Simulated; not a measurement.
Geometry relaxation of GePH₆OF (part 1 of 2)

System: GePH₆OF.
Method: RKS PBE-D4/def2-SVP.

The input holds or restrains some coordinates. It belongs to a series of runs on one base structure; here: pulled along the bonds that form and break, towards end B. Figures and captions count atoms from 1; the log counts them from 0 in places.

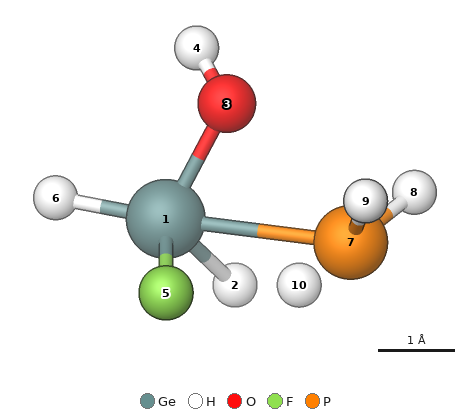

Figure 1. The starting structure (ball-and-stick view, seen at a tilt; atoms are numbered from 1 in the order of the input). Sticks mark near contacts. Bond lengths as drawn: F–Ge 1.68 Å, Ge–H 1.55 to 1.90 Å, Ge–O 1.77 Å, Ge–P 2.57 Å, H–O 1.01 Å and H–P 1.42 Å.

**Results in brief**

| quantity | value |
| --- | --- |
| outcome | converged under the restraints of the input |
| total energy | −70637.8446 eV |
| mean-field energy | −70637.6384 eV |
| largest force (length of the vector) at the end, held atoms and coordinates included | 1.768 eV/Å |
| hardware | 4 threads of Arm Neoverse V1, 24 GiB of memory available, shared host |
| wall time | 13 s (CPU time 47 s) |
| peak memory | 0.16 GiB |

**The input**
```yaml
crystal:
  periodic: [false, false, false]
  atoms:
    - { symbol: Ge, position_ang: [0.0, 0.0, 0.0] }
    - { symbol: H, position_ang: [0.0, 0.0, 1.9] }
    - { symbol: O, position_ang: [1.6691, 0.0, -0.5894] }
    - { symbol: H, position_ang: [1.9855, -0.9521, -0.7061] }
    - { symbol: F, position_ang: [-0.7913, 1.3709, -0.5594] }
    - { symbol: H, position_ang: [-0.73, -1.2648, -0.5162] }
    - { symbol: P, position_ang: [1.3478, 2.0326, 0.8104] }
    - { symbol: H, position_ang: [2.4401, 1.5915, 1.6033] }
    - { symbol: H, position_ang: [1.8381, 2.7536, -0.3104] }
    - { symbol: H, position_ang: [0.5385, 0.8121, 1.9571] }
basis:
  gaussian: { orbitals: def2-SVP }
hamiltonian:
  xc: pbe
  dispersion: d4
relax:
  f_tol: 0.15
  max_steps: 25
  restrain:
    - { distance: [0, 6], at: 2.27, k: 30.0 }
    - { distance: [9, 1], at: 0.66, k: 30.0 }
    - { distance: [0, 1], at: 2.75, k: 30.0 }
    - { distance: [9, 6], at: 2.62, k: 30.0 }
output:
  orbitals: {}
```

Launched with:
```bash
dft run input.yaml --threads 4 --pin off --max-ram 5120MiB --backend cpu --events-out ev --progress --plain --runs-dir out
```

**The program's output**
```
The last accepted step is kept in [file] (removed where the run ends without a failure and the disk answers)
Engine: dft, aarch64-unknown-linux-gnu
Functional definition: PBE
  parameter kappa = 0.804
  parameter beta = 0.06672455060314922
  exchange = pbe_x(kappa = kappa, mu = beta*pi^2/3)
  correlation = pbe_c(beta = beta)
1197 factors; their error is unknown
mean field evaluation 1: about -70624.5407 eV, gradient 6.8e1 eV
mean field evaluation 2: about -70525.9541 eV, gradient 2.0e2 eV
mean field evaluation 4: about -70627.5802 eV, gradient 4.0e1 eV
mean field evaluation 8: about -70633.1034 eV, gradient 1.3e0 eV
mean field evaluation 16: about -70633.0585 eV, gradient 2.4e-3 eV
mean field -70633.05850219 eV, -2595.7170231490 hartree, gradient 1.2e-5 eV, S^2 0.000000; 1 other end points of the search recorded, 0 dependent functions left out
the calculation of the forces begins
reference -70633.05853692 eV, -2595.7170244250 hartree; 35, 35 occupied and 73, 73 virtual orbitals, 1197 factors
relax step   1: F+E_penalty+E_count = -70633.28857288 eV  Δ(F+E_penalty+E_count) = +0.000e0 eV  max|allowed force component| = 3.260e0 eV/Å  E_restraint = 22.35052922 eV  max|allowed force component, restraints' pulls added| = 2.697e1 eV/Å  Δτ_max = 0.0000 Å  (50 SCF iters, accepted)
  distance Ge 0 - P 6 = 2.5700 Å
  distance H 9 - H 1 = 0.9761 Å
  distance Ge 0 - H 1 = 1.9000 Å
  distance H 9 - P 6 = 1.8600 Å
these checks for a lower state are left out or cut short: starts, cluster_reference, orbital_swaps, neighbouring_geometries, increment
1197 factors; their error is unknown
mean field evaluation 32: about -70633.6270 eV, gradient 1.3e-4 eV
mean field -70633.62697455 eV, -2595.7379141226 hartree, gradient 2.0e-5 eV, S^2 0.000000; 0 other end points of the search recorded, 0 dependent functions left out
[... from here on the field's lines of each further geometry are left out, up to the last ...]
relax step   2: F+E_penalty+E_count = -70633.84917425 eV  Δ(F+E_penalty+E_count) = -5.606e-1 eV  max|allowed force component| = 3.425e0 eV/Å  E_restraint = 9.30809160 eV  max|allowed force component, restraints' pulls added| = 1.674e1 eV/Å  Δτ_max = 0.1944 Å  (37 SCF iters, accepted)
relax step   3: F+E_penalty+E_count = -70634.21470853 eV  Δ(F+E_penalty+E_count) = -3.655e-1 eV  max|allowed force component| = 4.651e0 eV/Å  E_restraint = 2.54177552 eV  max|allowed force component, restraints' pulls added| = 8.473e0 eV/Å  Δτ_max = 0.1946 Å  (37 SCF iters, accepted)
relax step   4: F+E_penalty+E_count = -70635.57651198 eV  Δ(F+E_penalty+E_count) = -1.362e0 eV  max|allowed force component| = 3.319e0 eV/Å  E_restraint = 0.29800756 eV  max|allowed force component, restraints' pulls added| = 2.507e0 eV/Å  Δτ_max = 0.1945 Å  (34 SCF iters, accepted)
relax step   5: F+E_penalty+E_count = -70636.60437616 eV  Δ(F+E_penalty+E_count) = -1.028e0 eV  max|allowed force component| = 2.257e0 eV/Å  E_restraint = 0.07347398 eV  max|allowed force component, restraints' pulls added| = 9.807e-1 eV/Å  Δτ_max = 0.1950 Å  (34 SCF iters, accepted)
relax step   6: F+E_penalty+E_count = -70637.06221806 eV  Δ(F+E_penalty+E_count) = -4.578e-1 eV  max|allowed force component| = 1.799e0 eV/Å  E_restraint = 0.08280818 eV  max|allowed force component, restraints' pulls added| = 8.658e-1 eV/Å  Δτ_max = 0.2000 Å  (29 SCF iters, accepted)
relax step   7: F+E_penalty+E_count = -70637.43758826 eV  Δ(F+E_penalty+E_count) = -3.754e-1 eV  max|allowed force component| = 1.482e0 eV/Å  E_restraint = 0.08590962 eV  max|allowed force component, restraints' pulls added| = 7.466e-1 eV/Å  Δτ_max = 0.2000 Å  (34 SCF iters, accepted)
relax step   8: F+E_penalty+E_count = -70637.67611224 eV  Δ(F+E_penalty+E_count) = -2.385e-1 eV  max|allowed force component| = 1.455e0 eV/Å  E_restraint = 0.07939494 eV  max|allowed force component, restraints' pulls added| = 6.244e-1 eV/Å  Δτ_max = 0.2000 Å  (29 SCF iters, accepted)
relax step   9: F+E_penalty+E_count = -70637.81363381 eV  Δ(F+E_penalty+E_count) = -1.375e-1 eV  max|allowed force component| = 1.492e0 eV/Å  E_restraint = 0.07062679 eV  max|allowed force component, restraints' pulls added| = 3.811e-1 eV/Å  Δτ_max = 0.2000 Å  (29 SCF iters, accepted)
the calculation of the forces begins
reference -70637.63844457 eV, -2595.8853329270 hartree; 35, 35 occupied and 73, 73 virtual orbitals, 1197 factors
relax step  10: F+E_penalty+E_count = -70637.84457161 eV  Δ(F+E_penalty+E_count) = -3.094e-2 eV  max|allowed force component| = 1.547e0 eV/Å  E_restraint = 0.06552517 eV  max|allowed force component, restraints' pulls added| = 1.212e-1 eV/Å  Δτ_max = 0.1997 Å  (29 SCF iters, accepted)
  distance Ge 0 - P 6 = 2.2854 Å
  distance H 9 - H 1 = 0.7234 Å
  distance Ge 0 - H 1 = 2.7588 Å
  distance H 9 - P 6 = 2.6255 Å
1197 factors; their error is unknown
mean field evaluation 96: about -70637.6944 eV, gradient 6.7e-2 eV
```

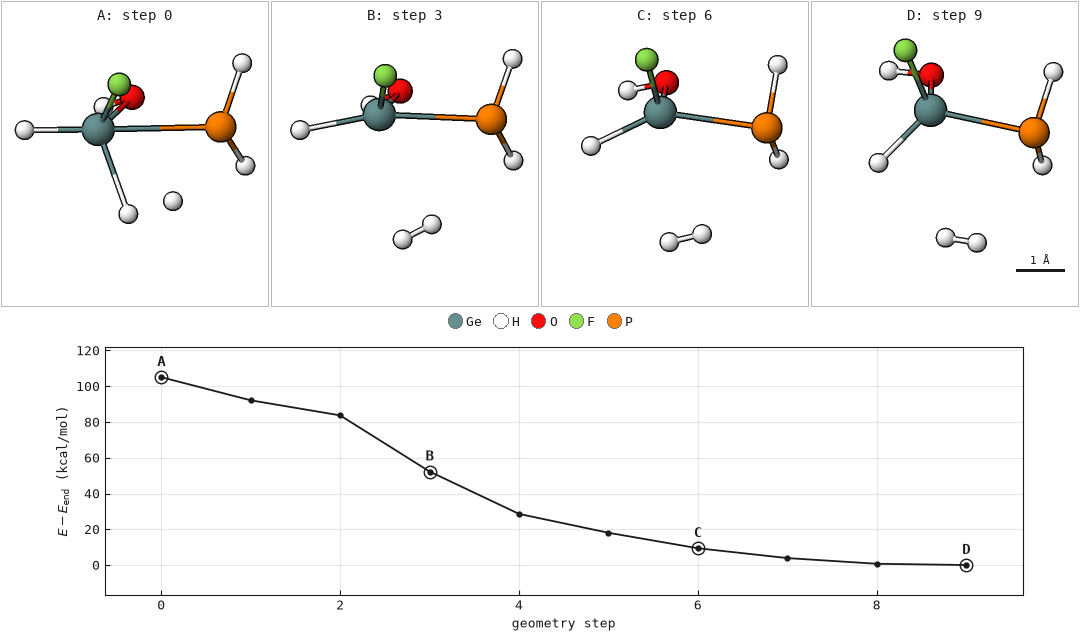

Figure 2. Frames of the restrained relaxation (ball-and-stick view, seen at a tilt) above the curves, on which the letters mark them (the first geometry is step 0 here and step 1 in the log).

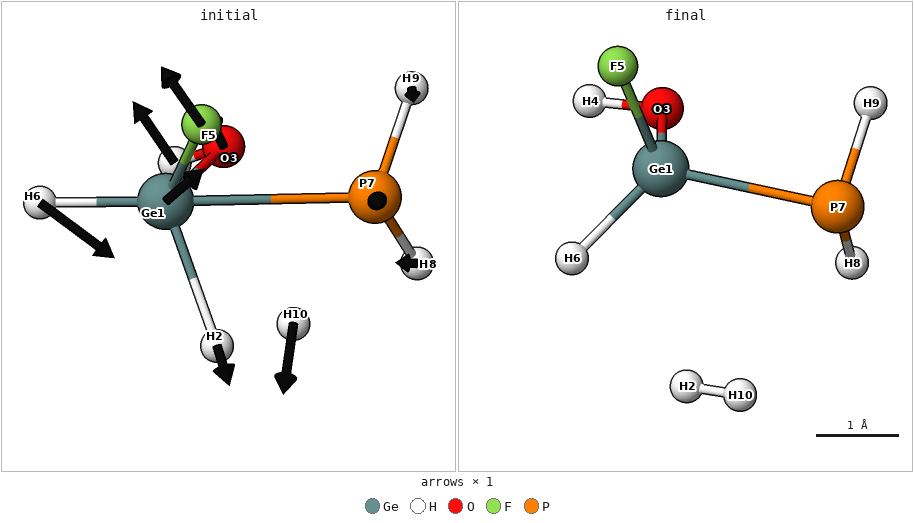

Figure 3. Before (left) and after (right) the restrained relaxation, at one scale (ball-and-stick view, seen at a tilt). The black arrows give the displacements, at true length. After 9 geometry steps the energy has fallen by 105.1 kcal/mol. The largest force component goes from 3.3 to 1.5 eV/Å. H6 moves most after the best rigid fit: 1.15 Å. By element the largest moves are H 1.15 Å, F 0.96 Å, Ge 0.65 Å, O 0.63 Å, P 0.31 Å. Among the contacts that change: Ge1–H2 1.900 → 2.759 Å, Ge1–P7 2.570 → 2.285 Å, H2–H10 0.976 → 0.723 Å, Ge1–F5 1.679 → 1.770 Å. New bonds form: H2–H10 (0.98 → 0.72 Å). Among the angles that change: H6–Ge1–P7 176.5° → 120.3°, O3–Ge1–P7 67.1° → 107.0°, F5–Ge1–P7 72.9° → 106.0°. (Atoms are counted from 1 in the order of the input.)

```
mean field -70637.63841137 eV, -2595.8853317069 hartree, gradient 1.9e-5 eV, S^2 0.000000; 1 other end points of the search recorded, 0 dependent functions left out
the calculation of the forces begins
reference -70637.63844457 eV, -2595.8853329270 hartree; 35, 35 occupied and 73, 73 virtual orbitals, 1197 factors
Total energy: -70637.84460480 eV, -2595.8929091758 hartree
Atom 0 at     0.450989     0.393523    -0.245334 Å, force    -0.122616    -0.218655    -0.554879 eV/Å
Atom 1 at    -0.064236     0.011761     2.437860 Å, force    -0.298363    -1.547450    -0.654681 eV/Å
Atom 2 at     1.881331    -0.184632    -1.156979 Å, force     0.049845    -0.108321    -0.015208 eV/Å
Atom 3 at     1.736050    -1.047426    -1.593601 Å, force    -0.071792     0.109022     0.043561 eV/Å
Atom 4 at    -0.700450     1.019486    -1.435284 Å, force     0.030579    -0.069685     0.033506 eV/Å
Atom 5 at    -0.296470    -0.786347     0.435770 Å, force     0.015049    -0.015358    -0.024520 eV/Å
Atom 6 at     1.126783     2.196299     0.986143 Å, force     0.177638     0.392687     0.135516 eV/Å
Atom 7 at     2.233861     1.434569     1.509778 Å, force     0.017490     0.049829    -0.017151 eV/Å
Atom 8 at     1.888207     2.674278    -0.143381 Å, force     0.012908    -0.026637     0.037759 eV/Å
Atom 9 at     0.041736     0.632288     2.794328 Å, force     0.189262     1.434567     1.016096 eV/Å
Dipole moment:     0.194495    -0.351477     0.243088 e Å
```

**Trajectory as extended XYZ (Å, eV, eV/Å), 10 frames, from step=1 to step=10**
```
10
Properties=species:S:1:pos:R:3:forces:R:3 step=1 energy=-70633.28857
Ge    0.0000    0.0000    0.0000    2.4447  -0.2156   0.9644
H     0.0000    0.0000    1.9000    0.4535   0.5014   0.9171
O     1.6691    0.0000   -0.5894    1.5469  -3.2603  -1.3410
H     1.9855   -0.9521   -0.7061    0.0887   0.7470  -0.4996
F    -0.7913    1.3709   -0.5594   -2.8263   1.8658  -1.7262
H    -0.7300   -1.2648   -0.5162   -0.4792  -0.2143   0.1890
P     1.3478    2.0326    0.8104   -0.9128   0.5415   1.5432
H     2.4401    1.5915    1.6033    0.9474  -0.0247  -0.6126
H     1.8381    2.7536   -0.3104    0.3825   0.4569   0.2067
H     0.5385    0.8121    1.9571   -1.6453  -0.3977   0.3589
```
